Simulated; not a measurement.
# Barium, simple cubic: r²SCAN0 at the r²SCAN geometry

How do the levels change when part of the exchange is made exact, and what does it cost? Spin polarisation is left out. The cell comes from an earlier r²SCAN relaxation. Exact exchange is dear, so the k-mesh is coarse, and r²SCAN is run on the same mesh for comparison.

Computed with an electronic-structure code (DFT, plane waves (500 eV) with PBE-made PAW files, scalar-relativistic; functionals as named at each step, unless a step says otherwise).

### Step 1. Starting point

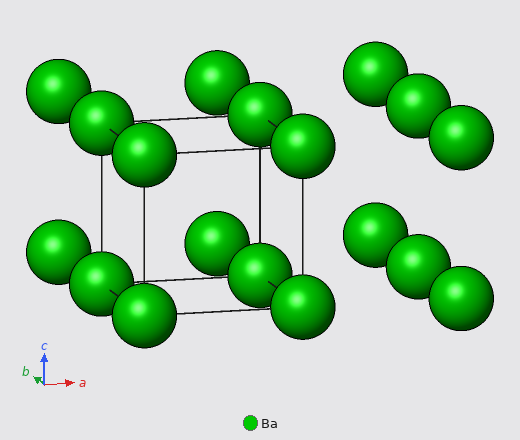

The structure, seen slightly off an axis (barium green). 2×2×1 cells are drawn. Any atoms on the faces are drawn again on the opposite ones.

Coordinates:

```cif
data_structure
_symmetry_space_group_name_H-M 'Pm-3m'
_symmetry_Int_Tables_number 221
_cell_length_a 3.9087
_cell_length_b 3.9087
_cell_length_c 3.9087
_cell_angle_alpha 90.000
_cell_angle_beta 90.000
_cell_angle_gamma 90.000
_cell_volume 59.72
loop_
_atom_site_label
_atom_site_type_symbol
_atom_site_symmetry_multiplicity
_atom_site_Wyckoff_symbol
_atom_site_fract_x
_atom_site_fract_y
_atom_site_fract_z
_atom_site_occupancy
Ba1 Ba 1 a 0.00000 0.00000 0.00000 1
```

### Step 2. r²SCAN on the coarse mesh

The run with r²SCAN.

File input.yaml:

```yaml
crystal:
  lattice:
    - [3.9086616064, 0.0, 0.0]
    - [0.0, 3.9086616064, 0.0]
    - [0.0, 0.0, 3.9086616064]
  atoms:
    - { symbol: Ba, position: [0.0, 0.0, 0.0] }
hamiltonian:
  xc: r2scan
  pseudopotentials:
    kind: paw
    paw:
      Ba: "pseudopotentials/Ba.paw"
basis:
  ecutwfc: 500
  fft_grid_basis: typed
kpoints:
  mp_grid: { grid: [4, 4, 4], shift: [0, 0, 0] }
magnetization:
  spin_polarized: false
scf:
  occupations: { method: fermi_dirac, width: 0.1 }
```

Started as:

```console
> dft run input.yaml --threads 4 --pin off --max-ram 8192MiB --backend cpu --events-out ev --progress --plain --runs-dir out
```

Log, shortened:

```text
Warning: RAYON_NUM_THREADS=4 ignored (pool sized by the plan → 4); use --threads N
[...]
Pseudopotentials: kind: paw
Pseudopotential: Ba, paw, valence charge 10, recommended cutoff 500 eV (meta_gga), <dir>
Functional definition: r2SCAN
[...]
Crystal: 1 atoms, lattice volume = 59.715 Å³
Basis set: ecut = 500 eV, 1503 PW (Γ), exchange–correlation on 120×120×120 points (64 copies of the dense FFT grid, shifted against one another)
Bands: 9, of which v1, the nominal top of the filled ones, is band 5 counted from 1 (4 counted from 0)
Symmetry: 48 space group operations
Space group: Pm-3m (ITA 221), of the structure as read, at distance tolerance 3.9e-5 Å
k-points: 10 of 64
[...]
SCF iter   1: F=—  HF=-5964.170920 eV  |F-HF|=—  |Δ(HF+E_count)|=         —  Δρ=4.71e-3  dr2=3.23e-2  dr2_τ=1.49e-3  ethr=1.77e-3  ⟨swp⟩=6.9  Hψ=822  notcnv=0
[...]
SCF iter   6: F=-5964.223962 eV  HF=-5964.223962 eV  |F-HF|=4.51e-10  |Δ(HF+E_count)|=   5.66e-8  Δρ=4.45e-7  dr2=1.77e-10  dr2_τ=9.17e-12  ethr=1.33e-10  ⟨swp⟩=1.0  Hψ=279  notcnv=0
[...]
SCF converged after 6 iterations
Free energy (F): -5964.223962 eV
[...]
E sigma→0 (E₀):  -5964.208915 eV
Entropy (-TS):   -0.030095 eV (-30.095 meV/atom)
Fermi energy:    6.233114 eV
[...]
```

Run time: 0.56 s. Hardware: 4 threads of Arm Neoverse V2, shared host; peak memory 0.35 GiB.

### Step 3. r²SCAN0, coarse mesh

The run with r²SCAN0.

input.yaml, as its differences from that of step 2:

```diff
@@ -8,3 +8,3 @@
 hamiltonian:
-  xc: r2scan
+  xc: r2scan0
   pseudopotentials:
```

Started as:

```console
> dft run input.yaml --threads 4 --pin off --max-ram 8192MiB --backend cpu --events-out ev --progress --plain --runs-dir out
```

Log, shortened:

```text
Warning: RAYON_NUM_THREADS=4 ignored (pool sized by the plan → 4); use --threads N
[...]
Pseudopotentials: kind: paw
Pseudopotential: Ba, paw, valence charge 10, recommended cutoff 500 eV (meta_gga), <dir>
Functional definition: r2SCAN0
[...]
Crystal: 1 atoms, lattice volume = 59.715 Å³
Basis set: ecut = 500 eV, 1503 PW (Γ), exchange–correlation on 120×120×120 points (64 copies of the dense FFT grid, shifted against one another)
Bands: 9, of which v1, the nominal top of the filled ones, is band 5 counted from 1 (4 counted from 0)
Symmetry: 48 space group operations
Space group: Pm-3m (ITA 221), of the structure as read, at distance tolerance 3.9e-5 Å
k-points: 10 of 64
[...]
SCF iter   1: F=—  HF=-5964.172123 eV  |F-HF|=—  |Δ(HF+E_count)|=         —  Δρ=4.79e-3  dr2=3.43e-2  dr2_τ=1.55e-3  ethr=1.77e-3  ⟨swp⟩=12.8  Hψ=660  notcnv=0
[...]
Frozen-core exchange: fock
[...]
hybrid outer 2: dexx = +6.257e-8 eV, tail = 6.06e-8 eV, Δε = 1.57e-3 eV (about 2.68e-4 eV left of the loop's levels)
hybrid SCF converged: 2 outer / 10 inner (+9 warm-up), last move |dexx| = 6.26e-8 eV, tail = 6.06e-8 eV
Stability not checked: this state was not tested for a lower state beside it, because the functional holds exact exchange (a hybrid, or Hartree-Fock), whose exchange loop this test does not read (fock_operator; see scf.lower_state_search)
Free energy (F): -5964.380712 eV
Frozen-core exchange: fock
[...]
E sigma→0 (E₀):  -5964.377383 eV
Entropy (-TS):   -0.006657 eV (-6.657 meV/atom)
Fermi energy:    6.375318 eV
[...]
--- Band table (eV; the first three rows and the last of 10) ---
  k-point 0: bands = ["-26.4343", "-9.8595", "-9.8595", "-9.8595", "2.6996", "7.1476", "7.1476", "12.4654"]
[...]
  guard bands above this table: 1 of the run's 9 bands, where the rule asks 2: the bands that hold charge and the lowest empty level above them stay in the table. The solve was not asked for them (output.publish_guard_bands: true or output.eigenvalues: true publishes all)
```

Run time: 4.7 s. Hardware: 4 threads of Arm Neoverse V2, shared host; peak memory 1.1 GiB.

### Step 4. Side by side

```tsv
functional	gap on the mesh	Fermi energy (eV)	SCF cycles	exchange loops	CPU time
r²SCAN	none (levels filled in part)	6.233	6	-	1.5 s
r²SCAN0	none (levels filled in part)	6.375	19	2	14 s
```

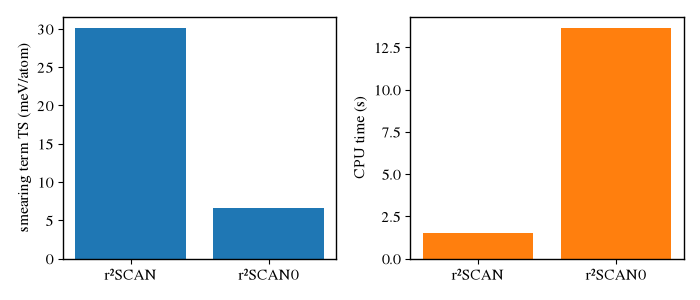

Smearing term and CPU time by functional.

### Step 5. Outcome

| quantity | value |
| --- | --- |
| r²SCAN: gap | none (levels filled in part) |
| r²SCAN0: gap | none (levels filled in part) |
| r²SCAN0: SCF cycles, exchange loops | 19, 2 |
| r²SCAN0: CPU time over that of r²SCAN | 9.2 |
| r²SCAN0: relative to bcc | +203 meV/atom |

In words: Neither r²SCAN nor r²SCAN0 shows a clean gap on this mesh. The hybrid took 9.2 times as much CPU time as r²SCAN on the same settings. The exchange operator of r²SCAN0 was renewed in 2 outer loops. To compare with dense-mesh energies, the change of r²SCAN from this mesh and smearing to its dense run (-8.4 meV/atom, from a run not shown) is added. Under r²SCAN0 it lies 203 meV/atom above bcc (computed apart in the same way); on such meshes a few tens of meV are uncertain for metals. Absolute energies differ from functional to functional, by eV per atom at times, and say nothing by themselves.
